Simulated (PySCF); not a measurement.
# NMR shielding calculation, with input and output: C$_{3}$H$_{8}$O$_{3}$SSi

- system: C$_{3}$H$_{8}$O$_{3}$SSi
- method: GIAO PBE0/pcSseg-1 NMR shielding, non-relativistic, gas phase (PySCF 2.14.0)

The geometry comes from this level: GFN2-xTB. Figures and captions count atoms from 1; the log counts them from 0 in places.

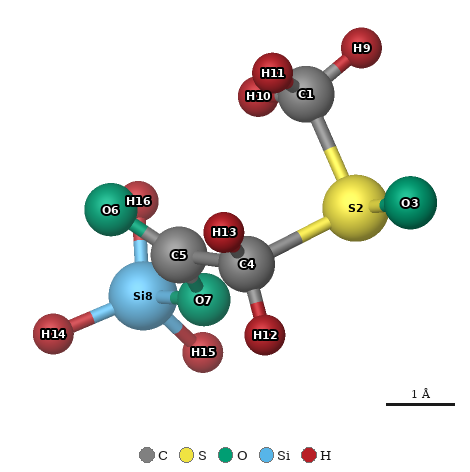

*The input geometry (ball-and-stick view, seen at a tilt; atoms are numbered from 1 in the order of the input).*

Bond lengths as drawn: C–C 1.49 Å, C–H 1.08 to 1.09 Å, C–O 1.20 to 1.33 Å, C–S 1.84 to 1.89 Å, H–Si 1.45 to 1.46 Å, O–S 1.46 Å and O–Si 1.67 Å.

### Results in brief

```csv
quantity,value
outcome,converged
total energy,−1031.769531 hartree
HOMO,−6.98 eV
LUMO,−0.86 eV
dipole moment,3.11 D
"isotropic shielding, C",13.8 to 141.2 ppm
"isotropic shielding, S",152.1 ppm
"isotropic shielding, O",−130.7 to 249.3 ppm
"isotropic shielding, Si",388.1 ppm
"isotropic shielding, H",26.8 to 29.7 ppm
hardware,"1 CPU thread, shared host"
wall time,35 s
peak memory,1 GiB
```

### Input file
```
{"job": {"kind": "nmr", "xc": "PBE0", "basis": "pcSseg-1"}, "charge": 0, "multiplicity": 1}
C     -1.895774     1.101452     0.233388
S     -1.559075    -0.468276     1.138159
O     -2.846936    -1.142644     1.249533
C     -0.697210    -1.321957    -0.306189
C      0.496950    -0.517774    -0.684155
O      0.626902     0.086019    -1.717701
O      1.406737    -0.482614     0.281182
Si     2.803220     0.418388     0.149357
H     -2.501301     1.725986     0.882858
H     -0.953104     1.590590     0.016860
H     -2.437947     0.889865    -0.681693
H     -0.410370    -2.296434     0.084501
H     -1.406604    -1.422592    -1.124148
H      3.589601    -0.077690    -0.972134
H      3.346073     0.107753     1.462675
H      2.431240     1.818870    -0.023903
```

The first line tells a small driver script what to run in PySCF; the rest is the geometry in Å.

Launch command:
```bash
OMP_NUM_THREADS=1 python <driver script> task.json out
```

### Output
```
coarse grid: 14728 points
cycle   1  E = -1031.3940754204  dE =  1.455e+00  |g| = 1.263e+00  |ddm| = 3.754e+00
cycle   2  E = -1030.2179787383  dE =  1.176e+00  |g| = 2.730e+00  |ddm| = 4.082e+00
cycle   3  E = -1031.6482887913  dE = -1.430e+00  |g| = 4.489e-01  |ddm| = 3.529e+00
cycle   4  E = -1031.6868236280  dE = -3.853e-02  |g| = 1.419e-01  |ddm| = 5.237e-01
cycle   5  E = -1031.6901238021  dE = -3.300e-03  |g| = 3.551e-02  |ddm| = 1.188e-01
cycle   6  E = -1031.6903590875  dE = -2.353e-04  |g| = 1.323e-02  |ddm| = 3.356e-02
cycle   7  E = -1031.6903902832  dE = -3.120e-05  |g| = 5.115e-03  |ddm| = 1.275e-02
cycle   8  E = -1031.6903946138  dE = -4.331e-06  |g| = 1.375e-03  |ddm| = 3.848e-03
final grid: 133896 points
cycle   9  E = -1031.7694883095  dE = -9.643e-06  |g| = 1.491e-02  |ddm| = 2.771e-02
cycle  10  E = -1031.7693987187  dE =  8.959e-05  |g| = 2.588e-02  |ddm| = 3.388e-02
cycle  11  E = -1031.7695293926  dE = -1.307e-04  |g| = 3.311e-03  |ddm| = 2.443e-02
cycle  12  E = -1031.7695314190  dE = -2.026e-06  |g| = 3.891e-04  |ddm| = 2.944e-03
cycle  13  E = -1031.7695314418  dE = -2.280e-08  |g| = 1.645e-04  |ddm| = 3.520e-04
cycle  14  E = -1031.7695314468  dE = -4.997e-09  |g| = 5.853e-05  |ddm| = 1.496e-04
cycle  15  E = -1031.7695314473  dE = -5.109e-10  |g| = 2.351e-05  |ddm| = 4.942e-05
```

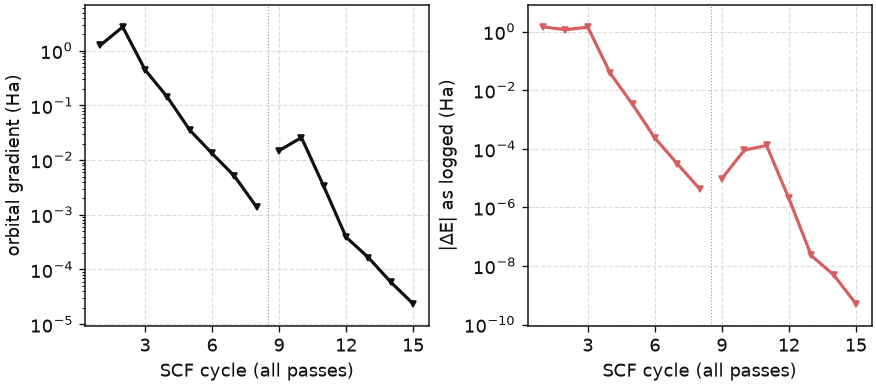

*Convergence of the self-consistent field: orbital gradient and size of the energy change against the SCF cycle. The dotted line marks the change from a coarse to the final integration grid.*

The first 8 cycles use a coarse grid, the final grid takes over at cycle 9, and the field converges after 15 cycles in all.

```
converged SCF energy = -1031.7695314473

GIAO shielding tensors (ppm)
atom      isotropic    diamagn.    paramagn.     s11        s22        s33       span
  0 C      141.192     255.437    -114.246    112.770    128.725    182.079     69.309
  1 S      152.143    1051.806    -899.663    -59.516     71.609    444.336    503.852
  2 O      249.344     392.615    -143.271     16.535    282.471    449.026    432.491
  3 C      117.199     253.499    -136.300     79.573    124.005    148.021     68.448
  4 C       13.841     252.804    -238.963    -87.430     49.018     79.934    167.364
  5 O     -130.718     403.185    -533.903   -391.851   -257.076    256.775    648.626
  6 O      142.686     401.404    -258.717     -5.111    215.847    217.323    222.433
  7 Si     388.073     880.078    -492.004    357.614    363.845    442.761     85.148
  8 H       29.039      29.438      -0.399     26.267     26.762     34.088      7.821
  9 H       29.726      33.159      -3.433     25.327     29.917     33.935      8.607
 10 H       29.003      31.100      -2.097     25.766     28.249     32.995      7.229
 11 H       27.546      30.525      -2.979     25.471     27.538     29.629      4.157
 12 H       28.439      31.439      -3.000     26.307     27.741     31.269      4.962
 13 H       26.789      28.555      -1.766     23.448     25.014     31.905      8.457
 14 H       27.196      29.198      -2.002     23.595     26.056     31.937      8.342
 15 H       26.854      29.748      -2.893     23.414     25.894     31.255      7.842
```

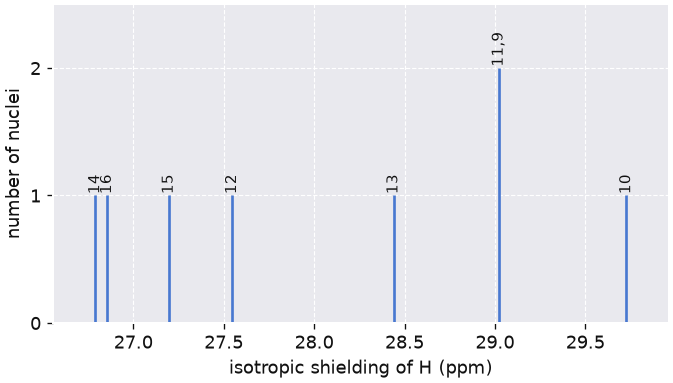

*Isotropic shieldings of the hydrogen nuclei in this fixed geometry, labelled by atom number; shielding grows to the right, so chemical shift grows to the left.*

The least shielded is H14 (26.8 ppm), the most shielded H10 (29.7 ppm).

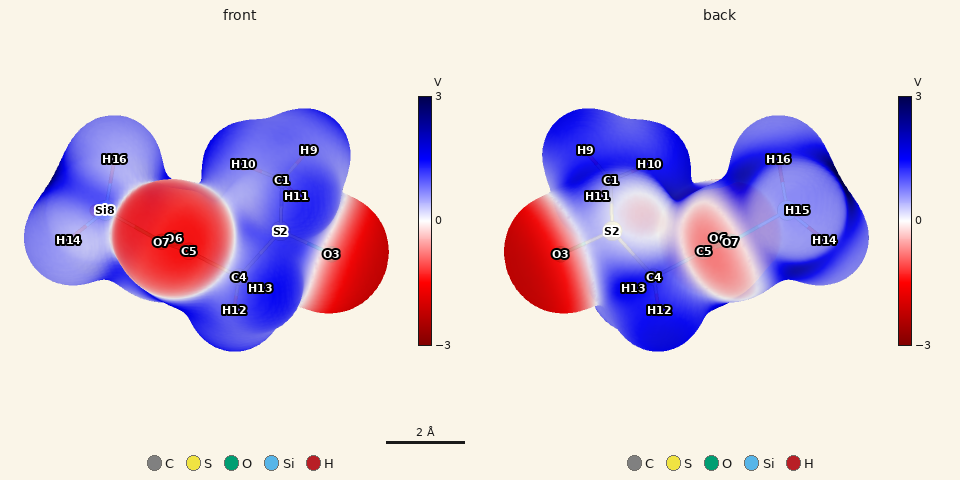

*The molecular electrostatic potential painted on the density surface at 0.004 e/bohr³, seen at a tilt and from behind; the colour scale runs from red (negative) to blue (positive).*

Its dipole moment is 3.11 D.

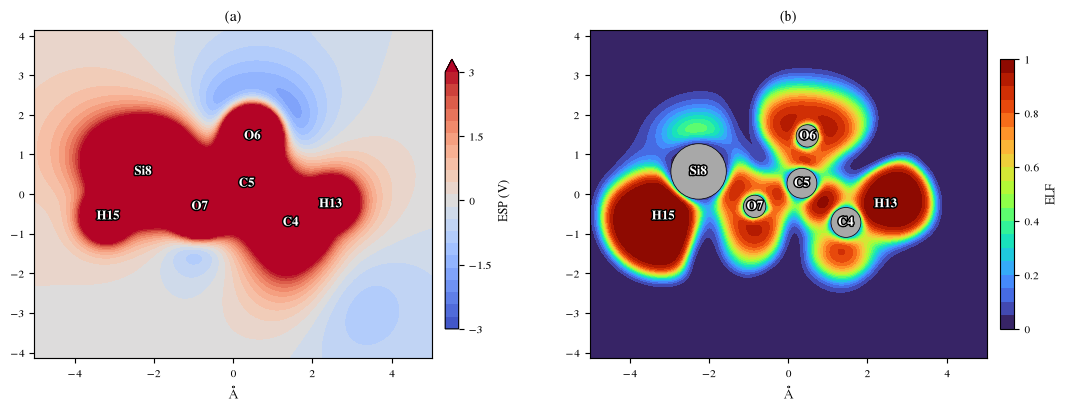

*(a) electrostatic potential; (b) ELF on the plane of atoms C5, O7 and Si8. Grey discs, where drawn, cover atomic cores.*

Atoms in the plane: C, O, Si and H. C–O (1.20 Å): the ELF peaks at about 0.85 between the atoms; a double or triple bond. Si–O (1.67 Å): the ELF peaks at about 0.90 between the atoms, which marks a polar covalent bond. C–H (1.09 Å): the ELF climbs to about 1 towards the hydrogen, as it does in any bond to H (a covalent bond by its length). C–O (1.33 Å): the ELF peaks at about 0.90 between the atoms, which marks a polar covalent bond.

Hardware: one thread of Arm Neoverse V1. The machine was shared with other jobs.
